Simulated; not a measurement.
Input

```
crystal:
  periodic: [false, false, false]
  atoms:
    - {symbol: C, position_ang: [0.242548, 0.215782, -0.287880]}
    - {symbol: Cl, position_ang: [-0.535033, 1.086328, 2.826069]}
    - {symbol: Si, position_ang: [0.795957, -0.422927, -1.755128]}
    - {symbol: Si, position_ang: [-0.620953, 1.246307, 0.762259]}
basis:
  gaussian:
    orbitals: def2-TZVPD
magnetization:
  spin_polarized: true
  initial_magnetization: 1
hamiltonian:
  xc: pbe0
output: {forces: true, orbitals: {seedname: orbitals}}
```

Run with:

```sh
dft run input.yaml --threads 1 --pin off --max-ram 2610MiB --events-out events.jsonl --progress --plain --runs-dir runs
```

Geometry: PBE0-D3(BJ)/def2-SVP.

All numbers below come from isolated molecule in a Gaussian basis; Kohn-Sham density functional theory, functional PBE0.

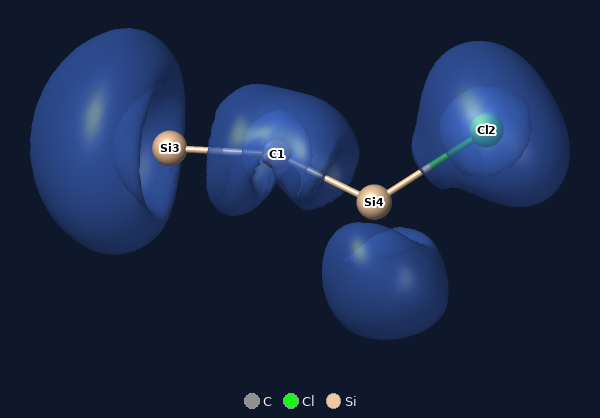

CClSi2 (SMILES [Si]=C=[Si]Cl) (doublet). Isosurface of the electron localisation function at 0.75 (blue), seen at a tilt. Core shells and regions of very low density are left out.

Where are the electrons localised?

Answer. The ELF exceeds this value in one region on C in which the atom's valence shell and bonds are merged, one region on Cl in which the atom's valence shell and bonds are merged and two lobes on Si, pointing away from the bonds (non-bonding electrons).

Values along some short contacts:
C–Si (1.69 Å): the ELF peaks at about 0.90 between the atoms (localised, covalent bonding). Si–Cl (2.07 Å): the ELF peaks at about 0.85 between the atoms, as expected for a polar covalent bond.

Timing: the run behind this (4 atoms in its input) took 17 s (wall time) on one thread of Arm Neoverse V1. The host was shared with other jobs. The program was a development build.
